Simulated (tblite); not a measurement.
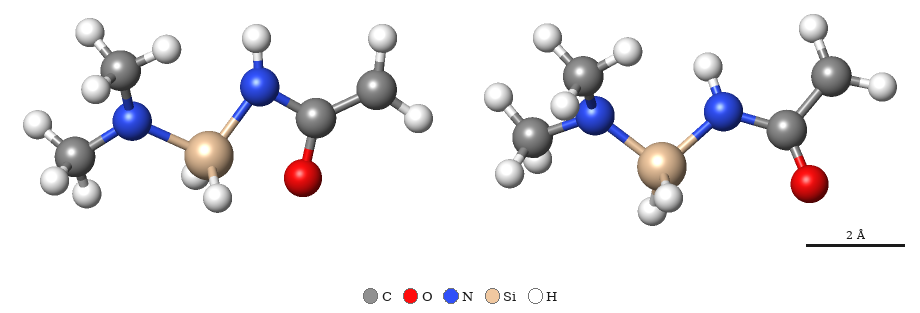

Two geometries of C₄H₁₁N₂OSi (multiplicity 2), drawn at one scale. One is the start of a relaxation, the other its converged end. The picture is a ball-and-stick view, seen at a tilt.

The calculation used GFN2-xTB geometry optimisation, gas phase in tblite 0.8.0. 

Q: Which one is relaxed?

A: The left one is the relaxed one. The energy falls by 9.58 kcal/mol in 124 geometry steps. The atom that moves furthest after the best rigid fit is the O atom (1.10 Å). Largest moves by element: O 1.10 Å, H 0.90 Å, N 0.56 Å, C 0.48 Å, Si 0.36 Å. Among the contacts that change: O–Si 3.060 → 2.022 Å, C–Si 2.698 → 2.339 Å, C–C 1.468 → 1.378 Å, C–O 1.234 → 1.277 Å. Bond angles that change, for instance: Si–N–H 114.2° → 139.7°, C–N–Si 121.3° → 96.6°, O–C–N 128.2° → 108.1°. Groups turn about N–Si by about 30°, C–N by about 25°.

The GFN2-xTB geometry optimisation behind this (19 atoms in its input) took 0.91 s (wall time) on one thread of Arm Neoverse V2, with a peak memory of 0.18 GiB. The host was shared with other jobs.
